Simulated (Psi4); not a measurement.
**Property calculation of CH$_{6}$NPSi**

- system: CH$_{6}$NPSi
- method: B3LYP/def2-SVP, RKS (Psi4 1.11)

The geometry comes from this level: PBE0-D4/def2-TZVP.

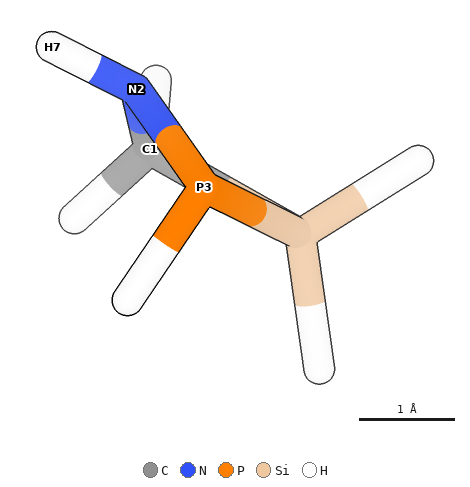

**Figure 1.** The input geometry (stick view, seen at an oblique angle; atoms are numbered from 1 in the order of the input).

The input (input.dat):
```
memory 1600 MB

molecule {
  C     -0.518900     0.753700    -0.280300
  N      0.388700     0.867200     0.865200
  P      0.973900    -0.716000     1.275900
  Si     0.382300    -0.797300    -0.907400
  H     -0.525900     1.647300    -0.910700
  H     -1.554200     0.512400     0.003600
  H      0.126500     1.500500     1.609100
  H     -0.253100    -1.393600     1.631500
  H      1.493100    -0.499900    -1.848100
  H     -0.429200    -1.925500    -1.435800
  symmetry c1
}

set globals {
  basis                def2-SVP
  reference            rks
  puream               true
  scf_type             df
  dft_radial_points    99
  dft_spherical_points 590
  df_basis_scf         def2-universal-jkfit
}

e_tot, wfn = energy('b3lyp', return_wfn=True)
oeprop(wfn, 'DIPOLE', 'QUADRUPOLE', 'MULLIKEN_CHARGES', 'LOWDIN_CHARGES')
print_variables()
```

Run on 1 thread of AMD EPYC (Zen 3), 24 GiB of memory available, shared host.

Run as:
```bash
psi4 input.dat output.dat -n 1
```

Output:
```
Psi4 1.11 release

   => Loading Basis Set <=

    Name: DEF2-SVP
    Role: ORBITAL
    Keyword: BASIS

         ---------------------------------------------------------
                                   SCF
                              RKS Reference
                        1 Threads,   1525 MiB Core
         ---------------------------------------------------------

  ==> Geometry <==

    Molecular point group: c1
    Full point group: C1

    Geometry (in Angstrom), charge = 0, multiplicity = 1:

       Center              X                  Y                   Z               Mass
    ------------   -----------------  -----------------  -----------------  -----------------
         C           -0.946648059054     1.011449563180    -0.521256162388    12.000000000000
         N           -0.039048059054     1.124949563180     0.624243837612    14.003074004430
         P            0.546151940946    -0.458250436820     1.034943837612    30.973761998420
         SI          -0.045448059054    -0.539550436820    -1.148356162388    27.976926534650
         H           -0.953648059054     1.905049563180    -1.151656162388     1.007825032230
         H           -1.981948059054     0.770149563180    -0.237356162388     1.007825032230
         H           -0.301248059054     1.758249563180     1.368143837612     1.007825032230
         H           -0.680848059054    -1.135850436820     1.390543837612     1.007825032230
         H            1.065351940946    -0.242150436820    -2.089056162388     1.007825032230
         H           -0.856948059054    -1.667750436820    -1.676756162388     1.007825032230

  Running in c1 symmetry.

  Rotational constants: A =      0.22311  B =      0.15615  C =      0.10148 [cm^-1]
  Rotational constants: A =   6688.62330  B =   4681.19162  C =   3042.30673 [MHz]
  Nuclear repulsion =  222.369200712179634

  Charge       = 0
  Multiplicity = 1
  Electrons    = 48
  Nalpha       = 24
  Nbeta        = 24

  ==> Algorithm <==

  SCF Algorithm Type is DF.
  DIIS enabled.
  MOM disabled.
  Fractional occupation disabled.
  Guess Type is SAD.
  Energy threshold   = 1.00e-06
  Density threshold  = 1.00e-06
  Integral threshold = 1.00e-12

  ==> Primary Basis <==

  Basis Set: DEF2-SVP
    Blend: DEF2-SVP
    Number of shells: 46
    Number of basis functions: 94
    Number of Cartesian functions: 98
    Spherical Harmonics?: true
    Max angular momentum: 2

  ==> DFT Potential <==

   => LibXC <=

    Version 7.1.2

   => Composite Functional: B3LYP <=

    B3LYP Hyb-GGA Exchange-Correlation Functional

    Deriv               =              1
    GGA                 =           TRUE
    Meta                =          FALSE

    Exchange Hybrid     =           TRUE
    MP2 Hybrid          =          FALSE

   => Exchange Functionals <=

    0.0800   Slater exchange
    0.7200         Becke 88

   => Exact (HF) Exchange <=

    0.2000               HF

   => Correlation Functionals <=

    0.1900   Vosko, Wilk & Nusair (VWN5_RPA)
    0.8100   Lee, Yang & Parr

   => LibXC Density Thresholds  <==

    XC_HYB_GGA_XC_B3LYP:  1.00E-15

   => Molecular Quadrature <=

    Radial Scheme          =       TREUTLER
    Pruning Scheme         =           NONE
    Nuclear Scheme         =       TREUTLER

    Blocking Scheme        =         OCTREE
    BS radius alpha        =              1
    Pruning alpha          =              1
    Radial Points          =             99
    Spherical Points       =            590
    Total Points           =         548404
    Total Blocks           =           3880
    Max Points             =            256
    Max Functions          =             93
    Weights Tolerance      =       1.00E-15

   => Loading Basis Set <=

    Name: DEF2-UNIVERSAL-JKFIT
    Role: JKFIT
    Keyword: DF_BASIS_SCF

  ==> Integral Setup <==

  DFHelper Memory: AOs need 0.038 GiB; user supplied 0.038 GiB.
  SCF_SUBTYPE=INCORE selected. In-core MEM_DF algorithm will be used.
  Using in-core AOs.

  ==> MemDFJK: Density-Fitted J/K Matrices <==

    J tasked:                   Yes
    K tasked:                   Yes
    wK tasked:                   No
    Memory [MiB]:                38
    Algorithm:                 Core
    Schwarz Cutoff:           1E-12
    Mask sparsity (%):       0.6790
    Fitting Condition:        1E-10

   => Auxiliary Basis Set <=

  Basis Set: DEF2-UNIVERSAL-JKFIT
    Blend: DEF2-UNIVERSAL-JKFIT
    Number of shells: 162
    Number of basis functions: 516
    Number of Cartesian functions: 612
    Spherical Harmonics?: true
    Max angular momentum: 4

  Cached 50.0% of DFT collocation blocks in 0.603 [GiB].

  Minimum eigenvalue in the overlap matrix is 5.1187963907E-03.
  Reciprocal condition number of the overlap matrix is 8.8472080069E-04.
    Using symmetric orthogonalization.

  ==> Pre-Iterations <==

  SCF Guess: Superposition of Atomic Densities via on-the-fly atomic UHF (no occupation information).

   -------------------------
    Irrep   Nso     Nmo
   -------------------------
     A         94      94
   -------------------------
    Total      94      94
   -------------------------

  ==> Iterations <==

                           Total Energy        Delta E     RMS |[F,P]|

   @DF-RKS iter SAD:  -726.82731735267112   -7.26827e+02   0.00000e+00
   @DF-RKS iter   1:  -726.76100820375530    6.63091e-02   7.89556e-03 DIIS/ADIIS
   @DF-RKS iter   2:  -726.13777876897643    6.23229e-01   1.37259e-02 DIIS/ADIIS
   @DF-RKS iter   3:  -727.03614131459824   -8.98363e-01   1.56588e-03 DIIS/ADIIS
   @DF-RKS iter   4:  -727.04505784545449   -8.91653e-03   8.85515e-04 DIIS/ADIIS
   @DF-RKS iter   5:  -727.04825421930730   -3.19637e-03   1.86465e-04 DIIS/ADIIS
   @DF-RKS iter   6:  -727.04843092614522   -1.76707e-04   3.61791e-05 DIIS
   @DF-RKS iter   7:  -727.04843807827683   -7.15213e-06   5.40324e-06 DIIS
   @DF-RKS iter   8:  -727.04843824660884   -1.68332e-07   1.52352e-06 DIIS
   @DF-RKS iter   9:  -727.04843826129024   -1.46814e-08   4.20803e-07 DIIS
  Energy and wave function converged.

  ==> Post-Iterations <==

   Electrons on quadrature grid:
      Ntotal   =   47.9999994426 ; deviation = -5.574e-07

    Orbital Energies [Eh]
    ---------------------

    Doubly Occupied:

       1A    -77.053862     2A    -66.115004     3A    -14.321581
       4A    -10.207069     5A     -6.551726     6A     -5.286886
       7A     -4.718593     8A     -4.716109     9A     -4.713115
      10A     -3.648995    11A     -3.647953    12A     -3.647623
      13A     -0.890232    14A     -0.660425    15A     -0.622583
      16A     -0.498720    17A     -0.485979    18A     -0.439244
      19A     -0.413422    20A     -0.349733    21A     -0.322987
      22A     -0.313467    23A     -0.255856    24A     -0.230240

    Virtual:

      25A     -0.004823    26A      0.013464    27A      0.048508
      28A      0.064062    29A      0.083258    30A      0.089416
      31A      0.103436    32A      0.136240    33A      0.145100
      34A      0.193780    35A      0.231106    36A      0.280552
      37A      0.307937    38A      0.350728    39A      0.377071
      40A      0.406698    41A      0.413862    42A      0.417760
      43A      0.481442    44A      0.519110    45A      0.535040
      46A      0.551196    47A      0.561597    48A      0.574897
      49A      0.611390    50A      0.630198    51A      0.656319
      52A      0.670453    53A      0.683521    54A      0.700668
      55A      0.708418    56A      0.724214    57A      0.788582
      58A      0.866478    59A      0.871462    60A      0.894669
      61A      0.920797    62A      0.942721    63A      1.002080
      64A      1.033761    65A      1.109082    66A      1.153862
      67A      1.246786    68A      1.498691    69A      1.541130
      70A      1.553543    71A      1.570182    72A      1.584256
      73A      1.624100    74A      1.651245    75A      1.724925
      76A      1.752187    77A      1.797587    78A      1.824543
      79A      1.870383    80A      1.905437    81A      2.022583
      82A      2.093022    83A      2.114448    84A      2.134349
      85A      2.172216    86A      2.215169    87A      2.374763
      88A      2.552410    89A      2.600573    90A      2.658647
      91A      2.792319    92A      2.952290    93A      2.976208
      94A      3.254457

    Final Occupation by Irrep:
              A
    DOCC [    24 ]
    NA   [    24 ]
    NB   [    24 ]

  @DF-RKS Final Energy:  -727.04843826129024

   => Energetics <=

    Nuclear Repulsion Energy =            222.3692007121796337
    One-Electron Energy =               -1444.7665009824829667
    Two-Electron Energy =                 542.7790842953248784
    DFT Exchange-Correlation Energy =     -47.4302222863118743
    Empirical Dispersion Energy =           0.0000000000000000
    VV10 Nonlocal Energy =                  0.0000000000000000
    Total Energy =                       -727.0484382612902436

Computation Completed

Properties will be evaluated at   0.000000,   0.000000,   0.000000 [a0]

Properties computed using the SCF density matrix

 Multipole Moments:

 ------------------------------------------------------------------------------------
     Multipole            Electronic (a.u.)      Nuclear  (a.u.)        Total (a.u.)
 ------------------------------------------------------------------------------------

 L = 1.  Multiply by 2.5417464519 to convert [e a0] to [Debye]
 Dipole X            :          3.4226458           -3.9807210           -0.5580752
 Dipole Y            :         -1.5157440            1.7075169            0.1917730
 Dipole Z            :          3.0784643           -3.2253766           -0.1469123
 Magnitude           :                                                    0.6081184

 ------------------------------------------------------------------------------------

	total time  =         16 seconds =       0.27 minutes

Properties will be evaluated at   0.000000,   0.000000,   0.000000 [a0]
OEProp: No title given, name of density matrix used for the following properties is 'SCF density'

 Multipole Moments:

 ------------------------------------------------------------------------------------
     Multipole            Electronic (a.u.)      Nuclear  (a.u.)        Total (a.u.)
 ------------------------------------------------------------------------------------

 L = 1.  Multiply by 2.5417464519 to convert [e a0] to [Debye]
 Dipole X            :          3.4226458           -3.9807210           -0.5580752
 Dipole Y            :         -1.5157440            1.7075169            0.1917730
 Dipole Z            :          3.0784643           -3.2253766           -0.1469123
 Magnitude           :                                                    0.6081184

 L = 2.  Multiply by 1.3450342976 to convert [e a0^2] to [Debye ang]
 Quadrupole XX       :        -92.4722952           61.2504646          -31.2218306
 Quadrupole XY       :         39.5239412          -40.6797685           -1.1558272
 Quadrupole XZ       :        -41.7345871           40.7829182           -0.9516689
 Quadrupole YY       :       -149.3893666          120.2243242          -29.1650424
 Quadrupole YZ       :        -16.8652356           18.0851231            1.2198875
 Quadrupole ZZ       :       -212.8164505          183.0188382          -29.7976123
 Traceless XX        :         59.0870756          -60.2474110           -1.1603355
 Traceless YY        :          2.1700042           -1.2735515            0.8964527
 Traceless ZZ        :        -61.2570797           61.5209625            0.2638828

 ------------------------------------------------------------------------------------
  Mulliken Charges: (a.u.)
   Center  Symbol    Alpha    Beta     Spin     Total
       1     C     3.01599  3.01599  0.00000 -0.03198
       2     N     3.71269  3.71269  0.00000 -0.42538
       3     P     7.42449  7.42449  0.00000  0.15102
       4    SI     6.82346  6.82346  0.00000  0.35307
       5     H     0.48271  0.48271  0.00000  0.03458
       6     H     0.48863  0.48863  0.00000  0.02273
       7     H     0.43964  0.43964  0.00000  0.12073
       8     H     0.53336  0.53336  0.00000 -0.06673
       9     H     0.53623  0.53623  0.00000 -0.07246
      10     H     0.54279  0.54279  0.00000 -0.08558

   Total alpha = 24.00000, Total beta = 24.00000, Total charge = -0.00000

  Lowdin Charges: (a.u.)
   Center  Symbol    Alpha    Beta     Spin     Total
       1     C     3.07033  3.07033  0.00000 -0.14067
       2     N     3.63055  3.63055  0.00000 -0.26110
       3     P     7.38272  7.38272  0.00000  0.23456
       4    SI     6.79981  6.79981  0.00000  0.40037
       5     H     0.49369  0.49369  0.00000  0.01262
       6     H     0.49646  0.49646  0.00000  0.00707
       7     H     0.47592  0.47592  0.00000  0.04815
       8     H     0.55112  0.55112  0.00000 -0.10224
       9     H     0.54830  0.54830  0.00000 -0.09659
      10     H     0.55109  0.55109  0.00000 -0.10217

  Total alpha = 24.00000, Total beta = 24.00000, Total charge = -0.00000

  Variable Map:
  ----------------------------------------------------------------------------
  "CURRENT ENERGY"              =>    -727.048438261290
  "CURRENT REFERENCE ENERGY"    =>    -727.048438261290
  "DD SOLVATION ENERGY"         =>       0.000000000000
  "DFT FUNCTIONAL TOTAL ENERGY" =>    -727.048438261290
  "DFT TOTAL ENERGY"            =>    -727.048438261290
  "DFT VV10 ENERGY"             =>       0.000000000000
  "DFT XC ENERGY"               =>     -47.430222286312
  "GRID ELECTRONS ALPHA"        =>      23.999999721301
  "GRID ELECTRONS BETA"         =>      23.999999721301
  "GRID ELECTRONS TOTAL"        =>      47.999999442601
  "NUCLEAR REPULSION ENERGY"    =>     222.369200712180
  "ONE-ELECTRON ENERGY"         =>   -1444.766500982483
  "PCM POLARIZATION ENERGY"     =>       0.000000000000
  "PE ENERGY"                   =>       0.000000000000
  "SCF ITERATION ENERGY"        =>    -727.048438261290
  "SCF ITERATIONS"              =>       9.000000000000
  "SCF TOTAL ENERGY"            =>    -727.048438261290
  "TWO-ELECTRON ENERGY"         =>     542.779084295325
  "XC GRID RADIAL POINTS"       =>      99.000000000000
  "XC GRID SPHERICAL POINTS"    =>     590.000000000000
  "XC GRID TOTAL POINTS"        =>  548404.000000000000

  Array Variable Map:
  ----------------------------------------------------------------------------
  "CURRENT DIPOLE"              =>      -0.558075201578 ... -0.146912315430 1 by 3
  "DIPOLE"                      =>      -0.558075201578 ... -0.146912315430 1 by 3
  "QUADRUPOLE"                  =>     -31.221830553018 ... -29.797612317890 1 by 6
  "SCF DIPOLE"                  =>      -0.558075201578 ... -0.146912315430 1 by 3
  "SCF TOTAL ENERGIES"          =>    -726.827317352671 ... -727.048438261290 1 by 10

    Psi4 run time: 0:00:16.01
```

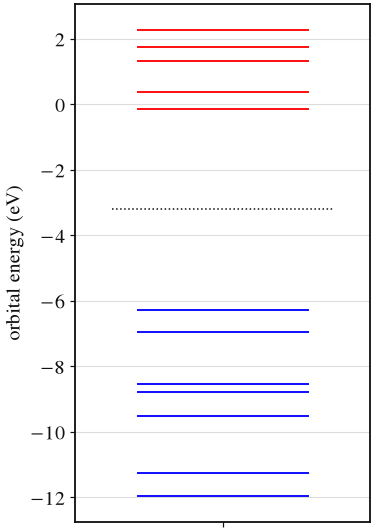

**Figure 2.** Orbital energies near the frontier; the dotted line parts filled from empty levels, and levels within 0.02 eV of each other stand side by side. Highest filled −6.27 eV, lowest empty −0.13 eV, 6.14 eV apart.

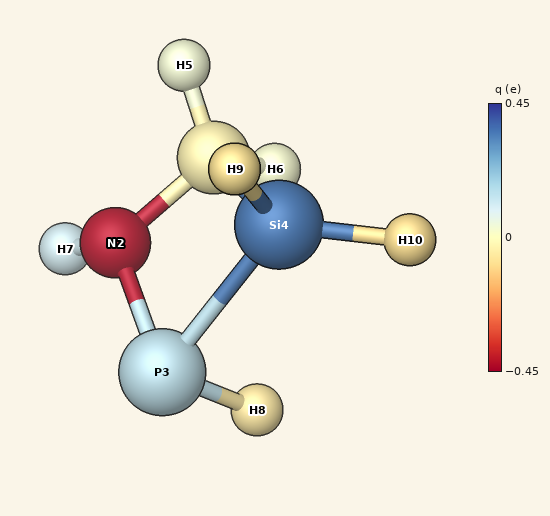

**Figure 3.** Mulliken charges, as the colour of each atom (ball-and-stick view, seen at a tilt; atoms are numbered from 1 in the order of the input; Mulliken charges depend strongly on the basis). By element: C −0.03, N −0.43, P +0.15, Si +0.35 and H −0.09 to +0.12 e.

Key numbers:

```tsv
quantity	value
outcome	converged
total energy	−727.048438 hartree
basis functions	94
HOMO	−6.27 eV
LUMO	−0.13 eV
dipole moment	1.55 D
wall time	17 s
peak memory	0.9 GiB
```
